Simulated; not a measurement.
# The stack of 1T-GeClI under 1T-ZrS2, shifted by a third of the diagonal between two gates, part 2 of 3

How do the bands of the stack of 1T-GeClI under 1T-ZrS2, shifted by a third of the diagonal follow a displacement field between two gates?

Plane-wave DFT, PBEsol-D3(BJ), built-in PAW (the session's first sound run).

So far. Step 2 (Relaxation): The lattice constant a goes from 3.682 to 3.734 Å.

## Step 3: Gated layer, displacement field 0

The slab is cut off from its images along the normal. Two sheets of opposite charge stand for the gates, so the stack stays neutral in a displacement field; barriers ahead of the sheets keep electrons from leaking to them. The uncharged case sets the zero.

The cell differs from the one that the last finished run ended in (c 40.803 → 47.517 Å).

File input.yaml:

```yaml
crystal:
  lattice:
    - [3.7340625093, 0.0, 0.0]
    - [-1.8670312546, 3.2337929923, 0.0]
    - [0.0, 0.0, 47.5169161801]
  atoms:
    - { symbol: I, position: [0.6666666667, 0.3333333333, 0.4051188829] }
    - { symbol: Ge, position: [0.0, 0.0, 0.4458157645] }
    - { symbol: Cl, position: [0.3333333333, 0.6666666667, 0.4772357788] }
    - { symbol: S, position: [0.0, 0.0, 0.5362949706] }
    - { symbol: Zr, position: [0.3333333333, 0.6666666667, 0.565531705] }
    - { symbol: S, position: [0.6666666667, 0.3333333333, 0.5948811171] }
  periodic: [true, true, false]
  symmetry: { detect: true }
kpoints:
  mp_grid: { grid: [24, 24, 1] }
  band_path:
    path: [[0, 0, 0], [0.5, 0, 0], [0.33333333, 0.33333333, 0], [0, 0, 0]]
    npoints: 16
hamiltonian:
  xc: pbesol
  dispersion: d3bj
scf:
  occupations: { method: fermi_dirac, width: 0.05 }
  convergence: { dr2_threshold: 1.0e-10 }
output:
  forces: true
  eigenvalues: true
  dos: { projected: true, e_range: [-3, 3], de: 0.01 }
  write_potential: true
  write_density: true
  volumetric_format: npy
  elf: true
external_charges:
  - { charge: 0, barrier: 10, axis: 3, height: 31.267, sigma: 0.25 }
  - { charge: 0, barrier: 10, axis: 3, height: 16.25, sigma: 0.25 }
```

The run is started by

```bash
dft run input.yaml --threads 4 --pin off --max-ram 6144MiB --backend cpu --events-out ev --progress --plain --runs-dir out
```

Numbers of over 12 decimals in the logs are rounded to 6 here.

Output:

```text
[...]
Crystal: 6 atoms, lattice volume = 573.776 Å³
Basis set: ecut = 420 eV, 11307 PW (Γ), exchange–correlation on 50×50×640 points (8 copies of the dense FFT grid, shifted against one another)
Bands: 38, of which v1, the nominal top of the filled ones, is band 31 counted from 1 (30 counted from 0)
Symmetry: 6 space group operations
[...]
k-points: 61 of 576 (time reversal used)
[...]
SCF iter   1: F=—  HF=-18652.377671 eV  |F-HF|=—  |Δ(HF+E_count)|=         —  Δρ=2.39e-3  dr2=1.04e-1  ethr=1.77e-3  ⟨swp⟩=18.9  Hψ=18548  notcnv=0  defer=3
[...]
SCF iter  14: F=-18652.361156 eV  HF=-18652.361156 eV  |F-HF|=1.56e-9  |Δ(HF+E_count)|=   3.90e-9  Δρ=6.93e-8  dr2=7.53e-11  ethr=1.00e-12  ⟨swp⟩=19.5  Hψ=18694  notcnv=0
SCF 1 converged in 14 iterations: F = -18652.361156 eV  dr2 = 7.53e-11
[...]
NSCF: frozen V_eff on 49 k-points
SCF converged after 14 iterations
Free energy (F): -18652.361156 eV
[...]
Internal energy: -18652.361153 eV  (E = F + TS)
E sigma→0 (E₀):  -18652.361154 eV
Entropy (-TS):   -0.000004 eV (-0.001 meV/atom)
Fermi energy:    -5.178381 eV
[...]
--- Forces (eV/Å), atoms and charges each counted from 1 ---
  atom   1  I      0.00000000     0.00000000     0.04067961
  atom   2  Ge     0.00000000     0.00000000     0.00708888
  atom   3  Cl    -0.00000000    -0.00000000    -0.00303780
  atom   4  S      0.00000000     0.00000000    -0.00107202
  atom   5  Zr     0.00000000     0.00000000    -0.00022243
  atom   6  S      0.00000000    -0.00000000    -0.01737255
  external charge   1     0.00000000     0.00000000     0.01882259
  external charge   2     0.00000000     0.00000000    -0.04488594
  max |Σ_I F_I| component, the external charges' with the atoms': 3.41e-7 eV/Å
--- Band table (eV; the first three rows and the last of 61) ---
  k-point 0: bands = [... 27 lower, -6.0506, -5.9869, -5.9131, -5.9131, -4.3878, -4.3878, -3.2666, -2.7979, ... 3 higher]
  k-point 1: bands = [... 27 lower, -6.1504, -6.1074, -5.9401, -5.8356, -4.3523, -4.3193, -3.2351, -2.7138, ... 3 higher]
  k-point 2: bands = [... 27 lower, -6.4239, -6.2507, -6.0167, -5.7741, -4.2935, -4.1420, -3.1578, -2.5975, ... 3 higher]
  k-point 60: bands = [... 27 lower, -7.7558, -7.6483, -7.3626, -6.4835, -3.8312, -2.8399, -2.8299, -2.7400, ... 3 higher]
```

Wall time 96 s (4 threads of AMD EPYC 7R43, shared host); peak memory 1.7 GiB; 6.3 min of CPU time.

This step gave:

- gap along the path: 1.050 eV
- smallest direct gap along the path: 1.480 eV
- gap, the smaller of path and mesh: 1.050 eV
- potential beyond the upper barrier and gate, less the barrier, from the Fermi level: 5.658 eV

Running mean over a fixed 2.5 Å (it still follows the layers) of the planar mean; beyond a gate it holds the 10 eV model barrier. Table of electron's electrostatic potential energy less the Fermi level by z:

```
z (Å)  electron's electrostatic potential energy less the Fermi level (eV)
    4                                                                 14.7
    6                                                                 14.7
    8                                                                 14.7
   10                                                                 14.7
   12                                                                 14.7
   14                                                                 14.7
   16                                                                 10.7
   18                                                                 1.66
   20                                                                -3.51
   22                                                                -4.65
   24                                                                 1.28
   26                                                                -7.29
   28                                                                -5.75
   30                                                                 4.99
   32                                                                 13.6
   34                                                                 15.7
   36                                                                 15.7
   38                                                                 15.7
   40                                                                 15.7
   42                                                                 15.7
```

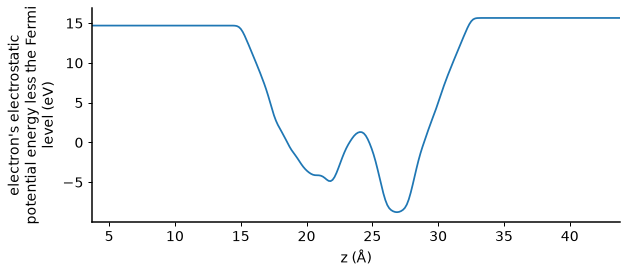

Electron's electrostatic potential energy less the Fermi level against z.

The density of states has structure finer than the step of the table below, so its rows give means over 0.25 eV, whole bins alone (the curve runs from -3 to 2.5 eV). Peaks (eV: height): -2.820: 9.37, -2.760: 14.1, -2.670: 12.8, -2.520: 8.93, -1.030: 9.01, 2.370: 12.0, 2.490: 12.3.

Table of density of states by energy, zero at the Fermi level of the run, which the smearing sets inside the gap; means over each step:

```
energy (eV)  density of states (states/eV a cell)
      -2.75                                  7.65
      -2.50                                  4.75
      -2.25                                  3.35
      -2.00                                  5.42
      -1.75                                  4.40
      -1.50                                  3.69
      -1.25                                  5.15
      -1.00                                  4.00
      -0.75                                  1.81
      -0.50                                 0.963
      -0.25                                     0
       0.00                                     0
       0.25                                     0
       0.50                                 0.645
       0.75                                  2.06
       1.00                                  2.91
       1.25                                  3.05
       1.50                                 0.790
       1.75                                  1.14
       2.00                                  2.37
       2.25                                  5.94
```

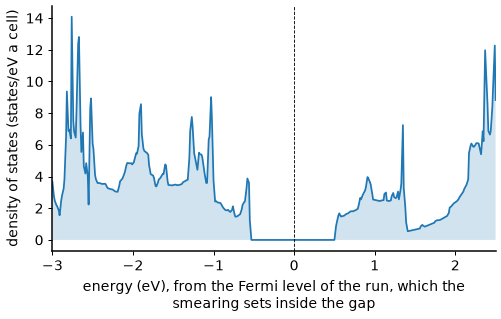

Density of states, plotted against energy.

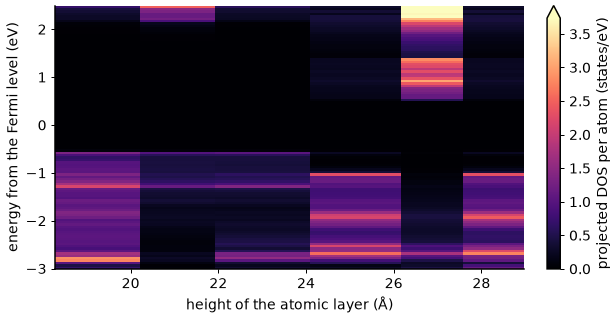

Projected DOS per atom over height of the atomic layer and energy from the Fermi level. Layers: I Ge Cl S Zr S from below.

Electronic bands along the path, in eV, zero at the Fermi level of the run, which the smearing sets inside the gap:

```
point  band 28  band 29  band 30  band 31  band 32  band 33  band 34  band 35
    Γ    -0.87    -0.81    -0.73    -0.73     0.79     0.79     1.91     2.38
    M    -2.03    -1.90    -1.81    -1.70     0.51     2.38     2.44     2.57
    K    -2.58    -2.47    -2.18    -1.31     1.35     2.34     2.35     2.44
    Γ    -0.87    -0.81    -0.73    -0.73     0.79     0.79     1.91     2.38
```

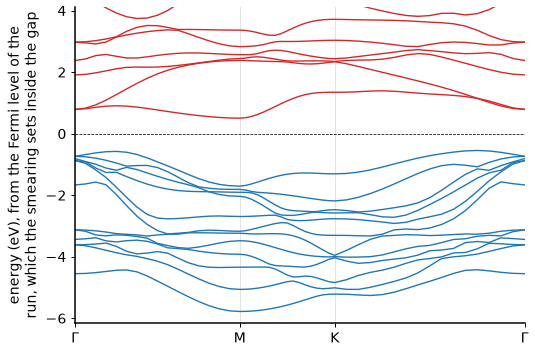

Electronic bands along the path; lines of filled and empty bands in two colours.

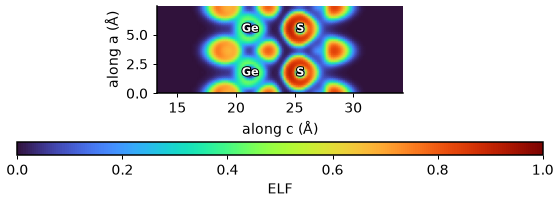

ELF in the ca plane at fractional y = 0.000, with atoms of Ge and S within 0.2 Å of it. It is the smooth field of the valence electrons, not physical close to the nuclei. The map starts off the cell's origin, so that atoms lie inside it. The far vacuum is left out of the map.

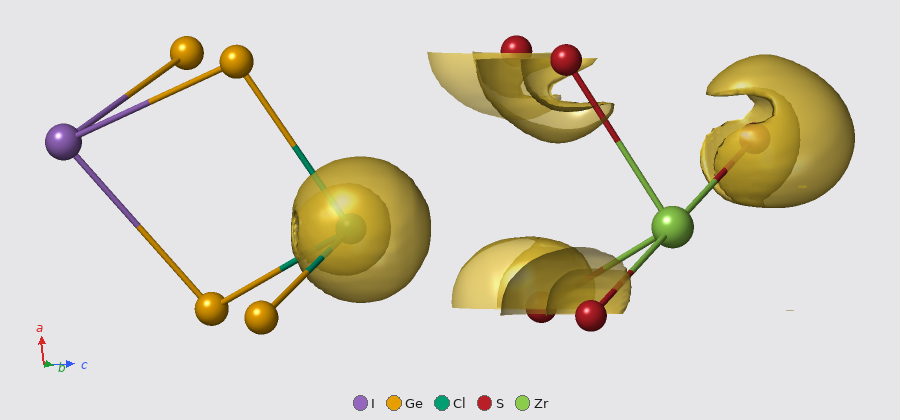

Surface of ELF = 0.84. Bonds to atoms that aren't drawn are left out.

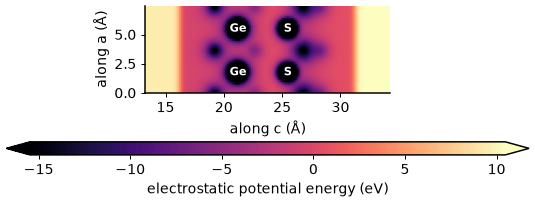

Electrostatic potential energy in the ca plane at fractional y = 0.000, with atoms of Ge and S within 0.2 Å of it. With pseudopotentials it is smooth inside the atoms' cores, unlike the true potential. The map starts off the cell's origin, so that atoms lie inside it. The far vacuum is left out of the map.

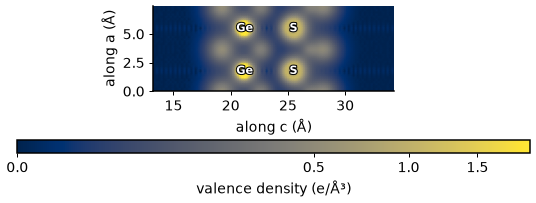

Valence density in the ca plane at fractional y = 0.000, with atoms of Ge and S within 0.2 Å of it. It is the smooth field of the valence electrons, not physical close to the nuclei. The map starts off the cell's origin, so that atoms lie inside it. The colour scale is stretched toward low values. The far vacuum is left out of the map.

The gap, the smaller of path and mesh, is 1.050 eV.

## Step 4: Gated layer, displacement field 0.543 V/nm

Edit input.yaml of step 3 so:

```diff
@@ -28,3 +28,2 @@
   eigenvalues: true
-  dos: { projected: true, e_range: [-3, 3], de: 0.01 }
   write_potential: true
@@ -32,5 +31,6 @@
   volumetric_format: npy
-  elf: true
 external_charges:
   - { charge: 0, barrier: 10, axis: 3, height: 31.267, sigma: 0.25 }
+  - { charge: -0.003623, axis: 3, height: 32.767, sigma: 0.5 }
   - { charge: 0, barrier: 10, axis: 3, height: 16.25, sigma: 0.25 }
+  - { charge: 0.003623, axis: 3, height: 14.75, sigma: 0.5 }
```

Output:

```text
[...]
Crystal: 6 atoms, lattice volume = 573.776 Å³
Basis set: ecut = 420 eV, 11307 PW (Γ), exchange–correlation on 50×50×640 points (8 copies of the dense FFT grid, shifted against one another)
Bands: 38, of which v1, the nominal top of the filled ones, is band 31 counted from 1 (30 counted from 0)
Symmetry: 6 space group operations
[...]
k-points: 61 of 576 (time reversal used)
[...]
SCF iter   1: F=—  HF=-18653.392221 eV  |F-HF|=—  |Δ(HF+E_count)|=         —  Δρ=1.84e-2  dr2=3.66e0  ethr=3.10e-3  ⟨swp⟩=18.2  Hψ=17643  notcnv=0  defer=1
[...]
SCF iter  16: F=-18652.356937 eV  HF=-18652.356937 eV  |F-HF|=1.82e-11  |Δ(HF+E_count)|=  3.53e-10  Δρ=5.40e-8  dr2=9.08e-12  ethr=1.00e-12  ⟨swp⟩=25.1  Hψ=19505  notcnv=0
SCF 1 converged in 16 iterations: F = -18652.356937 eV  dr2 = 9.08e-12
[...]
SCF converged after 16 iterations
Free energy (F): -18652.356937 eV
[...]
Internal energy: -18652.356934 eV  (E = F + TS)
E sigma→0 (E₀):  -18652.356935 eV
Entropy (-TS):   -0.000002 eV (-0.000 meV/atom)
Fermi energy:    -5.181739 eV
[...]
--- Forces (eV/Å), atoms and charges each counted from 1 ---
  atom   1  I      0.00000000     0.00000000     0.03264994
  atom   2  Ge     0.00000000     0.00000000     0.02651026
  atom   3  Cl    -0.00000000    -0.00000000    -0.01437199
  atom   4  S      0.00000000     0.00000000    -0.01132014
  atom   5  Zr     0.00000000     0.00000000     0.02196605
  atom   6  S     -0.00000000    -0.00000000    -0.02806936
  external charge   1     0.00000000     0.00000000     0.01839960
  external charge   2     0.00000000     0.00000000    -0.00009855
  external charge   3     0.00000000     0.00000000    -0.04576369
  external charge   4     0.00000000     0.00000000     0.00009778
  max |Σ_I F_I| component, the external charges' with the atoms': 1.05e-7 eV/Å
--- Band table (eV; the first three rows and the last of 61) ---
  k-point 0: bands = [... 27 lower, -6.0268, -6.0010, -5.9558, -5.9558, -4.3643, -4.3643, -3.2502, -2.8300, ... 3 higher]
  k-point 1: bands = [... 27 lower, -6.1456, -6.0836, -5.9828, -5.8625, -4.3288, -4.2957, -3.2172, -2.7472, ... 3 higher]
  k-point 2: bands = [... 27 lower, -6.4251, -6.2270, -6.0592, -5.7997, -4.2700, -4.1184, -3.1388, -2.6309, ... 3 higher]
  k-point 60: bands = [... 27 lower, -7.7421, -7.6192, -7.3423, -6.5181, -3.8086, -2.8165, -2.8074, -2.7784, ... 3 higher]
```

Wall time 1.8 min (4 threads); peak memory 1.6 GiB.

Numbers from this step:

```
gap along the path                                                                  : 1.103 eV
smallest direct gap along the path                                                  : 1.529 eV
gap, the smaller of path and mesh                                                   : 1.103 eV
potential beyond the upper barrier and gate, less the barrier, from the Fermi level : 5.882 eV
```

Electronic bands along the path, in eV, zero at the Fermi level of the run, which the smearing sets inside the gap:

```
point  band 28  band 29  band 30  band 31  band 32  band 33  band 34  band 35
    Γ    -0.85    -0.82    -0.77    -0.77     0.82     0.82     1.93     2.35
    M    -2.05    -1.92    -1.80    -1.70     0.53     2.41     2.41     2.59
    K    -2.56    -2.44    -2.16    -1.34     1.37     2.37     2.37     2.40
    Γ    -0.85    -0.82    -0.77    -0.77     0.82     0.82     1.93     2.35
```

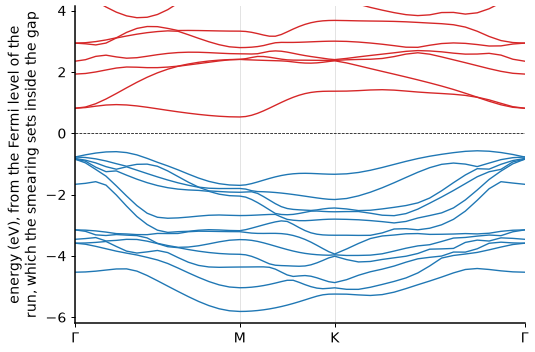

Electronic bands along the path; lines of filled and empty bands in two colours.

The gap, the smaller of path and mesh, is 1.103 eV.

## Step 5: Gated layer, displacement field 1.09 V/nm

Edit input.yaml of step 4 so:

```diff
@@ -33,4 +33,4 @@
   - { charge: 0, barrier: 10, axis: 3, height: 31.267, sigma: 0.25 }
-  - { charge: -0.003623, axis: 3, height: 32.767, sigma: 0.5 }
+  - { charge: -0.007245, axis: 3, height: 32.767, sigma: 0.5 }
   - { charge: 0, barrier: 10, axis: 3, height: 16.25, sigma: 0.25 }
-  - { charge: 0.003623, axis: 3, height: 14.75, sigma: 0.5 }
+  - { charge: 0.007245, axis: 3, height: 14.75, sigma: 0.5 }
```

Output:

```text
[...]
Crystal: 6 atoms, lattice volume = 573.776 Å³
Basis set: ecut = 420 eV, 11307 PW (Γ), exchange–correlation on 50×50×640 points (8 copies of the dense FFT grid, shifted against one another)
Bands: 38, of which v1, the nominal top of the filled ones, is band 31 counted from 1 (30 counted from 0)
Symmetry: 6 space group operations
[...]
k-points: 61 of 576 (time reversal used)
[...]
--- Band table (eV; the first three rows and the last of 61) ---
  k-point 0: bands = [... 27 lower, -6.0034, -6.0034, -5.9986, -5.9986, -4.3408, -4.3408, -3.2362, -2.8602, ... 3 higher]
  k-point 1: bands = [... 27 lower, -6.1291, -6.0601, -6.0256, -5.8872, -4.3053, -4.2722, -3.2009, -2.7794, ... 3 higher]
  k-point 2: bands = [... 27 lower, -6.4232, -6.2035, -6.1020, -5.8237, -4.2465, -4.0949, -3.1210, -2.6635, ... 3 higher]
  k-point 60: bands = [... 27 lower, -7.7289, -7.5898, -7.3217, -6.5528, -3.7862, -2.8171, -2.7935, -2.7849, ... 3 higher]
[key lines of the parts left out:]
SCF converged after 17 iterations
Free energy (F): -18652.351230 eV
Fermi energy:    -5.184291 eV
```

It took 1.9 min on 4 threads; peak memory 1.6 GiB.

The gap, the smaller of path and mesh, is 1.154 eV.

## Step 6: Gated layer, displacement field 2.17 V/nm

Edit input.yaml of step 5 so:

```diff
@@ -28,2 +28,3 @@
   eigenvalues: true
+  dos: { projected: true, e_range: [-3, 3], de: 0.01 }
   write_potential: true
@@ -31,6 +32,7 @@
   volumetric_format: npy
+  elf: true
 external_charges:
   - { charge: 0, barrier: 10, axis: 3, height: 31.267, sigma: 0.25 }
-  - { charge: -0.007245, axis: 3, height: 32.767, sigma: 0.5 }
+  - { charge: -0.01449, axis: 3, height: 32.767, sigma: 0.5 }
   - { charge: 0, barrier: 10, axis: 3, height: 16.25, sigma: 0.25 }
-  - { charge: 0.007245, axis: 3, height: 14.75, sigma: 0.5 }
+  - { charge: 0.01449, axis: 3, height: 14.75, sigma: 0.5 }
```

Output:

```text
[...]
Crystal: 6 atoms, lattice volume = 573.776 Å³
Basis set: ecut = 420 eV, 11307 PW (Γ), exchange–correlation on 50×50×640 points (8 copies of the dense FFT grid, shifted against one another)
Bands: 38, of which v1, the nominal top of the filled ones, is band 31 counted from 1 (30 counted from 0)
Symmetry: 6 space group operations
[...]
k-points: 61 of 576 (time reversal used)
[...]
--- Band table (eV; the first three rows and the last of 61) ---
  k-point 0: bands = [... 27 lower, -6.0863, -6.0321, -5.9559, -5.9559, -4.2941, -4.2941, -3.2193, -2.9110, ... 3 higher]
  k-point 1: bands = [... 27 lower, -6.1135, -6.0898, -6.0124, -5.9275, -4.2586, -4.2255, -3.1766, -2.8373, ... 3 higher]
  k-point 2: bands = [... 27 lower, -6.4027, -6.1915, -6.1540, -5.8657, -4.1999, -4.0482, -3.0915, -2.7244, ... 3 higher]
  k-point 60: bands = [... 27 lower, -7.7038, -7.5307, -7.2802, -6.6221, -3.7422, -2.8950, -2.7489, -2.7402, ... 3 higher]
[key lines of the parts left out:]
SCF converged after 15 iterations
Free energy (F): -18652.335347 eV
Fermi energy:    -5.185590 eV
```

The job ended after 1.8 min (4 threads; peak memory 1.7 GiB; 7.1 min of CPU time).

The density of states has structure finer than the step of the table below, so its rows give means over 0.25 eV, whole bins alone (the curve runs from -3 to 2.59 eV). Peaks (eV: height): -2.920: 10.3, -2.740: 9.80, -2.640: 11.2, -2.470: 9.59, 2.280: 8.65, 2.400: 9.32, 2.500: 14.5.

Density of states against energy, zero at the Fermi level of the run, which the smearing sets inside the gap; means over each step:

```
energy (eV)  density of states (states/eV a cell)
      -2.75                                  4.83
      -2.50                                  6.02
      -2.25                                  3.28
      -2.00                                  4.73
      -1.75                                  5.06
      -1.50                                  4.66
      -1.25                                  4.42
      -1.00                                  4.59
      -0.75                                  1.87
      -0.50                                4.1e-4
      -0.25                                     0
       0.00                                     0
       0.25                                     0
       0.50                                0.0553
       0.75                                  1.63
       1.00                                  2.91
       1.25                                  2.70
       1.50                                  1.99
       1.75                                 0.960
       2.00                                  2.62
       2.25                                  6.23
```

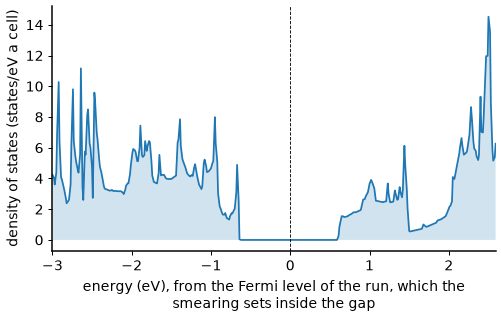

Density of states against energy.

The gap, the smaller of path and mesh, is 1.250 eV.

(Part 2 of 3 ends here.)

[Logs are printed without paths, hosts, clocks, repeated set-up lines and the standing remarks that a program may print on its own settings, such as how far it seeks lower states.]

[Hosts, paths, dates, database ids (printed as entryN), source tags and the programs' standing remarks are cut or masked in the printed files.]

[Maps of the electrostatic potential energy from the program leave out the sawtooth potential of an applied field or a dipole correction, so their vacuum need not be flat; planar profiles and work functions include it.]
